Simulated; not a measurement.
# Y2CS2 MXene monolayer in a perpendicular field

What dipole does a perpendicular field induce in the Y2CS2 MXene monolayer? A positive field points along +c.

Method: plane-wave DFT, PBE-D3(BJ), built-in PAW (set soft_1); PAW set soft_1.

## 1. The structure

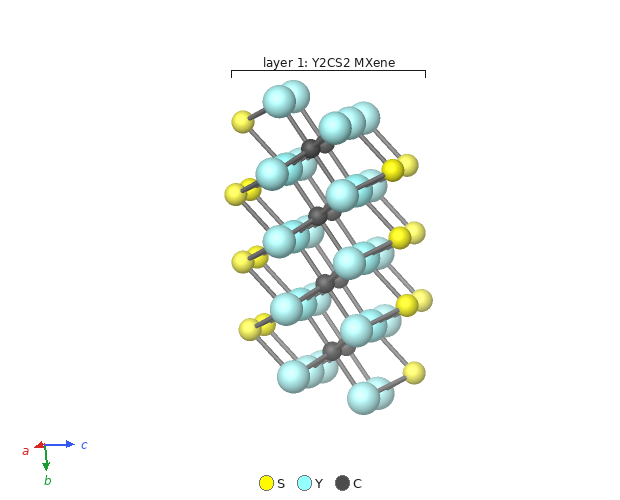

The starting structure, seen from the side, with the c axis across the page (sulfur yellow, yttrium light teal, carbon dark grey). 1×3×1 cells are drawn. Some periodic images of atoms are drawn too.

The cell holds 5 atoms: 2 S, 2 Y and 1 C. Its edges and angles: a = 3.478 Å, b = 3.478 Å, c = 44.032 Å, α = 90.0°, β = 90.0°, γ = 120.0°. Vacuum lies along c.

## 2. Relaxing the slab

The starting cell is a guess, so the in-plane lattice and the atoms are relaxed first, with the slab cut off from its images along the normal.

Contents of input.yaml:

```yaml
crystal:
  lattice:
    - [3.47776, 0.0, 0.0]
    - [-1.73888, 3.0118285083, 0.0]
    - [0.0, 0.0, 44.0318076641]
  atoms:
    - { symbol: S, position: [0.3333333333, 0.6666666667, 0.4258285316] }
    - { symbol: "Y", position: [0.6666666667, 0.3333333333, 0.4688354507] }
    - { symbol: C, position: [0.0, 0.0, 0.5] }
    - { symbol: "Y", position: [0.3333333333, 0.6666666667, 0.5311645493] }
    - { symbol: S, position: [0.6666666667, 0.3333333333, 0.5741714684] }
  periodic: [true, true, false]
kpoints:
  mp_grid: { grid: [12, 12, 1] }
hamiltonian:
  xc: pbe
  dispersion: d3bj
  pseudopotentials: { kind: paw, paw: { folder: soft_1 } }
scf:
  occupations: { method: fermi_dirac, width: 0.05 }
  convergence: { dr2_threshold: 1.0e-09 }
relax:
  f_tol: 0.004
  max_steps: 90
  cell: {}
output:
  write_potential: true
  write_density: true
  volumetric_format: npy
```

The run is started by

```console
$ dft run input.yaml --threads 2 --pin off --max-ram 3072MiB --backend cpu --events-out ev --progress --plain --runs-dir out
```

Numbers of over 12 decimals in the logs are rounded to 6 here.

The log of the run:

```text
Warning: relax.cell: scf.convergence.dr2_threshold = 1e-9 eV is looser than the 1.8294869528e-10 eV advised for a relaxation that steers and ends on the stress (1e-10 eV for each atom of the cell: 5, times the square of relax.cell.stress_2d_tol = 0.05 N/m over 16.5 Å (the atoms' height at the walk's start and 5 Å past either face), 3.024e-2 GPa, over a crystal's default 0.05). What an SCF threshold leaves in a stress goes as its square root, and in the free energy as the threshold itself, and one threshold admits the most on a small cell: [figures from the program's tests cut] Set scf.convergence.dr2_threshold to 1.8294869528e-10 eV or tighter. [rest of the remark cut]
Engine: dft, aarch64-unknown-linux-gnu
Pseudopotentials: kind: paw
Pseudopotential: S, paw, valence charge 6, recommended cutoff 420 eV (normal), soft_1/S.paw
Pseudopotential: Y, paw, valence charge 11, recommended cutoff 420 eV (normal), soft_1/Y.paw
Pseudopotential: C, paw, valence charge 4, recommended cutoff 420 eV (normal), soft_1/C.paw
Functional definition: PBE
  parameter kappa = 0.804
  parameter beta = 0.066725
  exchange = pbe_x(kappa = kappa, mu = beta*pi^2/3)
  correlation = pbe_c(beta = beta)
Crystal: 5 atoms, lattice volume = 461.208 Å³
Basis set: ecut = 420 eV, 8997 PW (Γ), exchange–correlation on 48×48×600 points (8 copies of the dense FFT grid, shifted against one another)
Bands: 24, of which v1, the nominal top of the filled ones, is band 19 counted from 1 (18 counted from 0)
Symmetry: 12 space group operations
Space group: P-3m1 (ITA 164), of the structure as read, at distance tolerance 7.7e-5 Å
k-points: 19 of 144
Non-local potential: S, projectors of the file, l = 0: 2, l = 1: 2, l = 2: 1
Non-local potential: Y, projectors of the file, l = 0: 3, l = 1: 2, l = 2: 2, l = 3: 1
Non-local potential: C, projectors of the file, l = 0: 2, l = 1: 2, l = 2: 1
PAW form: soft (Blöchl's): semilocal exchange-correlation on the pseudo side does not see the compensation charge
PAW one-centre angular grid: S, 110 points (default); XC on 64 Gauss nodes
PAW one-centre angular grid: Y, 590 points (default); XC on 64 Gauss nodes
PAW one-centre angular grid: C, 110 points (default); XC on 64 Gauss nodes
Initial density: superposition of atomic densities (neutral atoms: chi_scale 0, normalization atom)
Initial wavefunctions: pseudopotential atomic-orbital guess
Functional: x = pbe(κ = 0.804, μ = 0.219515), c = pbe(β = 0.066725)
SCF iter   1: F=—  HF=-9760.803857 eV  |F-HF|=—  |Δ(HF+E_count)|=         —  Δρ=4.25e-2  dr2=2.59e1  ethr=3.10e-3  ⟨swp⟩=12.7  Hψ=3741  notcnv=0
preconditioner: auto → LDOS  [metal: Δε(μ)=0.031 eV  Ē_g=7.424 eV  σ=0.050 eV  W_gap=0.15  n_scr=24 (ndim 8)  ℏωp=8.1 eV  f_vac=0.759  D(μ)=4.38/eV (n_scr^D=18)  β→1.0]
SCF iter   2: F=—  HF=-9769.611047 eV  |F-HF|=—  |Δ(HF+E_count)|=    8.81e0  Δρ=7.30e-2  dr2=8.46e1  ethr=3.10e-3  ⟨swp⟩=7.7  Hψ=1626  notcnv=0  defer=4  recentre
SCF iter   3: F=—  HF=-9756.784798 eV  |F-HF|=—  |Δ(HF+E_count)|=    1.28e1  Δρ=9.67e-3  dr2=2.47e0  ethr=3.10e-3  ⟨swp⟩=5.6  Hψ=1634  notcnv=0
SCF iter   4: F=—  HF=-9756.595184 eV  |F-HF|=—  |Δ(HF+E_count)|=   1.90e-1  Δρ=4.67e-3  dr2=1.11e-1  ethr=3.10e-3  ⟨swp⟩=2.6  Hψ=711  notcnv=0
SCF iter   5: F=—  HF=-9756.600444 eV  |F-HF|=—  |Δ(HF+E_count)|=   5.26e-3  Δρ=4.27e-3  dr2=7.72e-2  ethr=2.92e-4  ⟨swp⟩=5.0  Hψ=1407  notcnv=0
SCF iter   6: F=—  HF=-9756.583691 eV  |F-HF|=—  |Δ(HF+E_count)|=   1.68e-2  Δρ=1.13e-3  dr2=1.47e-2  ethr=2.03e-4  ⟨swp⟩=2.5  Hψ=796  notcnv=0
SCF iter   7: F=—  HF=-9756.581992 eV  |F-HF|=—  |Δ(HF+E_count)|=   1.70e-3  Δρ=1.92e-4  dr2=1.99e-4  ethr=3.87e-5  ⟨swp⟩=2.7  Hψ=813  notcnv=0
SCF iter   8: F=—  HF=-9756.582001 eV  |F-HF|=—  |Δ(HF+E_count)|=   8.93e-6  Δρ=9.36e-5  dr2=1.63e-4  ethr=5.23e-7  ⟨swp⟩=3.6  Hψ=1131  notcnv=0
SCF iter   9: F=—  HF=-9756.581993 eV  |F-HF|=—  |Δ(HF+E_count)|=   7.55e-6  Δρ=1.44e-5  dr2=4.04e-6  ethr=4.29e-7  ⟨swp⟩=1.5  Hψ=484  notcnv=0
SCF iter  10: F=—  HF=-9756.581989 eV  |F-HF|=—  |Δ(HF+E_count)|=   4.56e-6  Δρ=8.95e-6  dr2=5.95e-7  ethr=1.06e-8  ⟨swp⟩=3.4  Hψ=1054  notcnv=0
SCF iter  11: F=—  HF=-9756.581958 eV  |F-HF|=—  |Δ(HF+E_count)|=   3.09e-5  Δρ=2.78e-6  dr2=5.62e-8  ethr=1.57e-9  ⟨swp⟩=3.5  Hψ=999  notcnv=0
SCF iter  12: F=-9756.581958 eV  HF=-9756.581958 eV  |F-HF|=3.44e-9  |Δ(HF+E_count)|=   3.46e-8  Δρ=3.26e-7  dr2=7.07e-10  ethr=2.63e-12  ⟨swp⟩=12.5  Hψ=4832  notcnv=0
SCF 1 converged in 12 iterations: F = -9756.581958 eV  dr2 = 7.07e-10
  greatest PAW one-centre occupation: 0.993 electrons in one spin orbital (limit 2), on the Y atom at site 3 (counted from 0), in its partial waves of l = 0
relax step   1: F+E_penalty+E_count = -9756.58195800 eV  Δ(F+E_penalty+E_count) = +0.000e0 eV  max|allowed force component| = 1.700e0 eV/Å  Δτ_max = 0.0000 Å  P = +6.278 N/m  Ω = 461.208 Å³  fix = [c, alpha, beta]  reactions: c +0.000 N/m  (12 SCF iters, accepted)
Crystal: 5 atoms, lattice volume = 475.168 Å³
Basis set: ecut = 420 eV, 9225 PW (Γ), exchange–correlation on 48×48×600 points (8 copies of the dense FFT grid, shifted against one another)
Initial density: handed on by an earlier stage of this run
Initial wavefunctions: those handed on with the density
SCF iter   1: F=—  HF=-9758.196950 eV  |F-HF|=—  |Δ(HF+E_count)|=         —  Δρ=2.40e-2  dr2=1.46e1  ethr=3.10e-3  ⟨swp⟩=17.6  Hψ=3662  notcnv=0
preconditioner: auto → LDOS  [metal: Δε(μ)=0.029 eV  Ē_g=7.353 eV  σ=0.050 eV  W_gap=0.14  n_scr=24 (ndim 8)  ℏωp=8.0 eV  f_vac=0.761  D(μ)=3.82/eV (n_scr^D=16)  β→1.0]
SCF iter   2: F=—  HF=-9757.176563 eV  |F-HF|=—  |Δ(HF+E_count)|=    1.02e0  Δρ=1.50e-2  dr2=1.90e0  ethr=3.10e-3  ⟨swp⟩=4.6  Hψ=1305  notcnv=0
SCF iter   3: F=—  HF=-9756.964155 eV  |F-HF|=—  |Δ(HF+E_count)|=   2.12e-1  Δρ=5.39e-3  dr2=5.54e-1  ethr=3.10e-3  ⟨swp⟩=3.8  Hψ=963  notcnv=0
SCF iter   4: F=—  HF=-9756.943488 eV  |F-HF|=—  |Δ(HF+E_count)|=   2.07e-2  Δρ=3.03e-3  dr2=1.47e-1  ethr=1.46e-3  ⟨swp⟩=3.6  Hψ=870  notcnv=0
SCF iter   5: F=—  HF=-9756.933311 eV  |F-HF|=—  |Δ(HF+E_count)|=   1.02e-2  Δρ=1.80e-3  dr2=6.57e-2  ethr=3.86e-4  ⟨swp⟩=2.2  Hψ=736  notcnv=0
SCF iter   6: F=—  HF=-9756.929542 eV  |F-HF|=—  |Δ(HF+E_count)|=   3.77e-3  Δρ=2.72e-4  dr2=1.02e-3  ethr=1.73e-4  ⟨swp⟩=2.3  Hψ=658  notcnv=0
SCF iter   7: F=—  HF=-9756.929883 eV  |F-HF|=—  |Δ(HF+E_count)|=   3.41e-4  Δρ=8.32e-5  dr2=4.11e-5  ethr=2.68e-6  ⟨swp⟩=3.6  Hψ=1005  notcnv=0
SCF iter   8: F=—  HF=-9756.929834 eV  |F-HF|=—  |Δ(HF+E_count)|=   4.94e-5  Δρ=9.06e-5  dr2=5.99e-5  ethr=1.08e-7  ⟨swp⟩=4.2  Hψ=1356  notcnv=0
[...]
SCF iter  10: F=-9757.115421 eV  HF=-9757.115421 eV  |F-HF|=6.39e-9  |Δ(HF+E_count)|=   3.06e-8  Δρ=2.20e-7  dr2=2.08e-10  ethr=2.63e-12  ⟨swp⟩=13.0  Hψ=4148  notcnv=0
SCF 3 converged in 10 iterations: F = -9757.115421 eV  dr2 = 2.08e-10
relax step   3: F+E_penalty+E_count = -9757.11542088 eV  Δ(F+E_penalty+E_count) = -1.856e-1 eV  max|allowed force component| = 7.759e-1 eV/Å  Δτ_max = 0.1932 Å  P = +6.944 N/m  Ω = 491.445 Å³  energy of the carried Pulay correction = -1.319e-3 eV  fix = [c, alpha, beta]  reactions: c +0.000 N/m  (10 SCF iters, accepted)
[... from here on, the SCF cycles and remarks between the steps are left out ...]
relax step   4: F+E_penalty+E_count = -9757.33193100 eV  Δ(F+E_penalty+E_count) = -2.165e-1 eV  max|allowed force component| = 3.986e-1 eV/Å  Δτ_max = 0.0930 Å  P = +2.250 N/m  Ω = 524.286 Å³  energy of the carried Pulay correction = -2.659e-3 eV  fix = [c, alpha, beta]  reactions: c +0.000 N/m  (10 SCF iters, accepted)
relax step   5: F+E_penalty+E_count = -9757.38465033 eV  Δ(F+E_penalty+E_count) = -5.272e-2 eV  max|allowed force component| = 5.724e-2 eV/Å  Δτ_max = 0.0863 Å  P = +0.100 N/m  Ω = 545.635 Å³  energy of the carried Pulay correction = -3.484e-3 eV  fix = [c, alpha, beta]  reactions: c +0.000 N/m  (10 SCF iters, accepted)
relax step   6: F+E_penalty+E_count = -9757.38673561 eV  Δ(F+E_penalty+E_count) = -2.085e-3 eV  max|allowed force component| = 4.387e-2 eV/Å  Δτ_max = 0.0426 Å  P = +0.169 N/m  Ω = 550.469 Å³  energy of the carried Pulay correction = -3.667e-3 eV  fix = [c, alpha, beta]  reactions: c +0.000 N/m  (9 SCF iters, accepted)
relax step   7: F+E_penalty+E_count = -9757.38702347 eV  Δ(F+E_penalty+E_count) = -2.879e-4 eV  max|allowed force component| = 4.195e-3 eV/Å  Δτ_max = 0.0070 Å  P = -0.008 N/m  Ω = 550.480 Å³  energy of the carried Pulay correction = -3.667e-3 eV  fix = [c, alpha, beta]  reactions: c -0.000 N/m  (8 SCF iters, accepted)
relax step   8: F+E_penalty+E_count = -9757.38702937 eV  Δ(F+E_penalty+E_count) = -5.896e-6 eV  max|allowed force component| = 7.127e-5 eV/Å  Δτ_max = 0.0006 Å  P = -0.002 N/m  Ω = 550.387 Å³  energy of the carried Pulay correction = -3.663e-3 eV  fix = [c, alpha, beta]  reactions: c -0.000 N/m  (6 SCF iters, accepted)
relax step   9: F+E_penalty+E_count = -9757.39836897 eV  Δ(F+E_penalty+E_count) = -1.134e-2 eV  max|allowed force component| = 5.842e-4 eV/Å  Δτ_max = 0.0000 Å  P = +0.156 N/m  Ω = 550.387 Å³  fix = [c, alpha, beta]  reactions: c +0.000 N/m  stress off target by 1.56e-1 N/m on what of the cell is left free  SCF on the basis re-selected at this cell (its energy is not comparable with the rows above)  (6 SCF iters)
relax step  10: F+E_penalty+E_count = -9757.39854352 eV  Δ(F+E_penalty+E_count) = -1.745e-4 eV  max|allowed force component| = 8.863e-4 eV/Å  Δτ_max = 0.0074 Å  P = +0.016 N/m  Ω = 552.382 Å³  energy of the carried Pulay correction = -7.967e-5 eV  fix = [c, alpha, beta]  reactions: c +0.000 N/m  (7 SCF iters, accepted)
iter 1 solved again at ethr=4.19e-7 eV; its pass at ethr=3.10e-3 eV (dr2=1.59e-4 eV) is discarded
SCF iter   1: F=—  HF=-9757.398652 eV  |F-HF|=—  |Δ(HF+E_count)|=         —  Δρ=3.86e-6  dr2=7.45e-8  ethr=4.19e-7  ⟨swp⟩=5.2  Hψ=5373  notcnv=0
eigensolver tolerance schedule: the retry pair's looser diagonalisation over-reported the residual by 2137.38 of it (diagonalisation noise at 0.41 of the residual, at the tolerance the schedule requests for it); recorded, not acted on — ethr = c·dr2/N_el stays at c = 1.0e-1
preconditioner: auto → LDOS  [metal: Δε(μ)=0.016 eV  Ē_g=7.145 eV  σ=0.050 eV  W_gap=0.08  n_scr=24 (ndim 8)  ℏωp=7.4 eV  f_vac=0.781  D(μ)=5.55/eV (n_scr^D=18)  β→1.0]
SCF iter   2: F=—  HF=-9757.398622 eV  |F-HF|=—  |Δ(HF+E_count)|=   3.04e-5  Δρ=4.41e-6  dr2=2.18e-7  ethr=1.96e-10  ⟨swp⟩=5.7  Hψ=1815  notcnv=0
SCF iter   3: F=—  HF=-9757.398622 eV  |F-HF|=—  |Δ(HF+E_count)|=   1.88e-8  Δρ=1.43e-6  dr2=2.29e-8  ethr=1.96e-10  ⟨swp⟩=2.8  Hψ=742  notcnv=0
SCF iter   4: F=—  HF=-9757.398622 eV  |F-HF|=—  |Δ(HF+E_count)|=   1.44e-9  Δρ=4.99e-7  dr2=3.29e-9  ethr=6.01e-11  ⟨swp⟩=3.1  Hψ=765  notcnv=0
SCF iter   5: F=-9757.398622 eV  HF=-9757.398622 eV  |F-HF|=7.82e-10  |Δ(HF+E_count)|=  4.33e-10  Δρ=1.12e-7  dr2=1.41e-10  ethr=2.63e-12  ⟨swp⟩=14.4  Hψ=4462  notcnv=0
SCF 11 converged in 5 iterations: F = -9757.398622 eV  dr2 = 1.41e-10
relax step  11: F+E_penalty+E_count = -9757.39862208 eV  Δ(F+E_penalty+E_count) = -7.856e-5 eV  max|allowed force component| = 8.795e-4 eV/Å  Δτ_max = 0.0000 Å  P = +0.016 N/m  Ω = 552.382 Å³  fix = [c, alpha, beta]  reactions: c +0.000 N/m  stress off target by 1.64e-2 N/m on what of the cell is left free  SCF on the basis re-selected at this cell (its energy is not comparable with the rows above)  (5 SCF iters)
basis re-selected at this cell: Δ(F+E_penalty+E_count) = -7.856e-5 eV, ΔP = +0.000 N/m vs the last step (what re-selecting the basis moved, of the pressure what is left beyond the Pulay correction that the steps carried, after the strain that the cell walked since its last selection, with what the two solves' SCF thresholds leave and, on support functions, any second-order correction that the steps lacked; it is no m [...]
SCF converged after 5 iterations
Free energy (F): -9757.398622 eV
Harris-Foulkes:  -9757.398622 eV  (|F-HF|=7.82e-10)
Internal energy: -9757.354431 eV  (E = F + TS)
E sigma→0 (E₀):  -9757.376527 eV
Entropy (-TS):   -0.044191 eV (-8.838 meV/atom)
Fermi energy:    -6.728603 eV
--- Per-component energies (eV) ---
  E_band       = -751.300820
  E_kinetic    = 926.321301
  E_local      = -91652.431080  (includes V_loc(G=0)·N_el)
  E_nonlocal   = 145.258421
  E_hartree    = 45283.004554
  E_xc         = -582.848145
  E_vxc        = -635.118999  (∫ρ·V_xc dr)
  E_paw        = -6946.980548  (= ΣΔE_a)
  E_vpaw       = -101.338230  (= ΣTr[D̂ρ^β])
  E_aug_tail   = 0.000061  (compensation charges beyond the density's cutoff)
  E_ewald      = 43071.468965
  E_disp       = -1.147961  (pairwise vdW)
  E_smearing   = -0.044191  (= −TS)
  E_closure    = 0.000000  (closes the sum)
  Σ components = -9757.398622   (vs F -9757.398622, Δ=0.00e0)
--- Forces (eV/Å), atoms counted from 1 ---
  atom   1  S     -0.00000000     0.00000000     0.00086207
  atom   2  Y     -0.00000000     0.00000000     0.00087950
  atom   3  C     -0.00000000     0.00000000     0.00000000
  atom   4  Y     -0.00000000    -0.00000000    -0.00087950
  atom   5  S     -0.00000000    -0.00000000    -0.00086207
  max |Σ_I F_I| component: 3.93e-17 eV/Å
--- 2D stress c σ (N/m, compression-positive) ---
        0.016374       0.000000       0.000000
        0.000000       0.016374      -0.000000
        0.000000      -0.000000       0.000000
  P = ½ c Tr σ = 0.0164 N/m
--- Band table (eV; the first three rows and the last of 19) ---
  k-point 0: bands = [... 15 lower, -7.6173, -7.6173, -6.2761, -5.9641, -5.9641, -3.3376, -3.3376, -2.8696, ... 1 higher]
  k-point 1: bands = [... 15 lower, -7.8516, -7.6177, -6.3147, -6.1653, -6.0945, -3.4223, -3.1570, -2.8295, ... 1 higher]
  k-point 2: bands = [... 15 lower, -7.7795, -7.6274, -6.9367, -6.3602, -6.1552, -3.7613, -2.7589, -2.6105, ... 1 higher]
  k-point 18: bands = [... 15 lower, -7.9092, -7.9092, -7.3391, -7.3391, -7.2925, -2.5723, -2.5723, -2.4033, ... 1 higher]
  the weakly bound empty levels are not read free of the cell's end (no_gap_told)
--- Relaxed structure (9 steps of the walk, 9 accepted, 2 SCFs on fresh bases) ---
  F+E_penalty+E_count = -9757.39862208 eV   max|allowed force component| = 8.795e-4 eV/Å   (the final SCF, on the basis selected at the relaxed cell)
  cell:  # Å, volume = 552.3824 Å³
    - [3.806023, 0, 0]
    - [-1.903011, 3.296112, 0]
    - [0, 0, 44.0318076641]
  atoms:
    - { symbol: S, position: [0.333333, 0.666667, 0.434334] }
    - { symbol: Y, position: [0.666667, 0.333333, 0.466955] }
    - { symbol: C, position: [0, 0, 0.5] }
    - { symbol: Y, position: [0.333333, 0.666667, 0.533045] }
    - { symbol: S, position: [0.666667, 0.333333, 0.565666] }
```

Elapsed: 1.7 min, on 2 threads of Arm Neoverse V1, shared host; peak memory 0.8 GiB.

Relaxation path:

| step | energy less that of the first step (eV) | largest force component (eV/Å) | volume (Å³) |
| --- | --- | --- | --- |
| 1 | 0.0000 | 1.6999 | 461.21 |
| 2 | -0.3478 | 0.5316 | 475.17 |
| 3 | -0.5335 | 0.7759 | 491.45 |
| 4 | -0.7500 | 0.3986 | 524.29 |
| 5 | -0.8027 | 0.0572 | 545.64 |
| 6 | -0.8048 | 0.0439 | 550.47 |
| 7 | -0.8051 | 0.0042 | 550.48 |
| 8 | -0.8051 | 0.0001 | 550.39 |
| 9* | -0.8164 | 0.0006 | 550.39 |
| 10 | -0.8166 | 0.0009 | 552.38 |
| 11* | -0.8167 | 0.0009 | 552.38 |

Relaxation steps marked * repeat the geometry before them on a plane-wave basis chosen anew for their cell, so energy and pressure can jump there.

The run keeps the 12 symmetry operations that it works with, so distortions that break them were not tested.

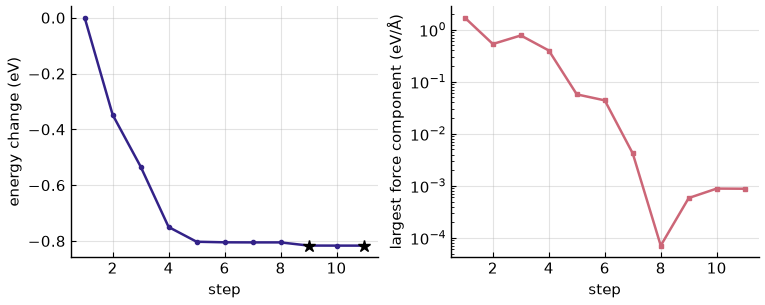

Energy and largest force along the relaxation. Stars mark steps on a basis chosen anew.

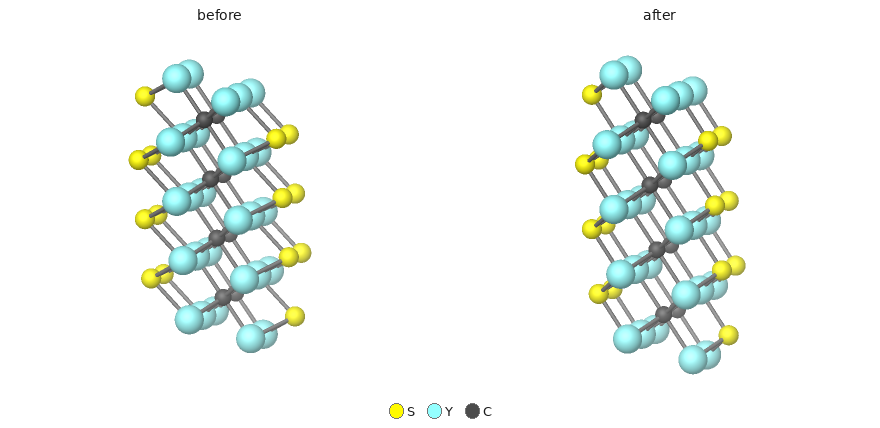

The structure before and after the relaxation, drawn at the same scale.

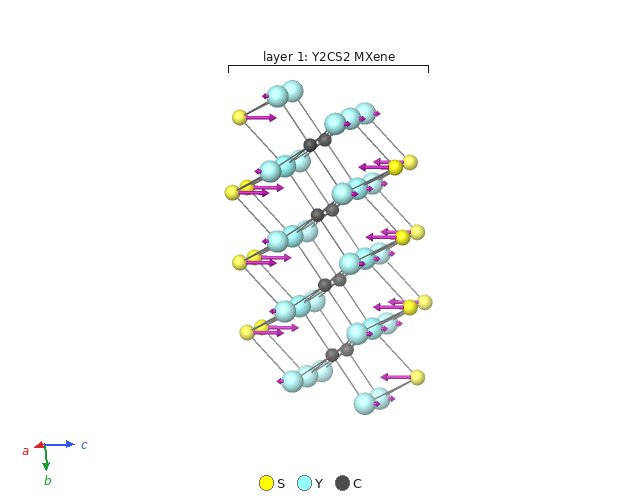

Displacements in the relaxation, exaggerated, measured against the changing cell; the longest in the cell stands for 0.37 Å. 1×3×1 cells are drawn. Some periodic images of atoms are drawn too.

| cell as run | before | after | change |
| --- | --- | --- | --- |
| a (Å) | 3.478 | 3.806 | +9.4 % |
| b (Å) | 3.478 | 3.806 | +9.4 % |

The atoms that moved most (Å, along periodic axes as changes of fractional coordinates times the final cell, across vacuum about the mean position):

| atom | dx | dy | dz | length |
| --- | --- | --- | --- | --- |
| S5 | 0.000 | 0.000 | -0.375 | 0.375 |
| S1 | 0.000 | 0.000 | 0.375 | 0.375 |
| Y4 | 0.000 | 0.000 | 0.083 | 0.083 |
| Y2 | 0.000 | 0.000 | -0.083 | 0.083 |

Final coordinates:

```xyz
5
Lattice="3.8060 0.0000 0.0000 -1.9030 3.2961 0.0000 0.0000 0.0000 44.0318" Properties=species:S:1:pos:R:3
S     0.0000    2.1974   19.1245
Y     1.9030    1.0987   20.5609
C     0.0000    0.0000   22.0159
Y     0.0000    2.1974   23.4709
S     1.9030    1.0987   24.9073
```

This step gave:

| Property | Result |
| --- | --- |
| energy at zero smearing | -9757.3765 eV |

The lattice constant a goes from 3.478 to 3.806 Å.

[end of part 1 of 2]

[Logs are printed without paths, hosts, clocks, repeated set-up lines and the standing remarks that a program may print on its own settings, such as how far it seeks lower states.]

[Hosts, paths, dates, database ids (printed as entryN), source tags and the programs' standing remarks are cut or masked in the printed files.]

[Maps of the electrostatic potential energy from the program leave out the sawtooth potential of an applied field or a dipole correction, so their vacuum need not be flat; planar profiles and work functions include it.]
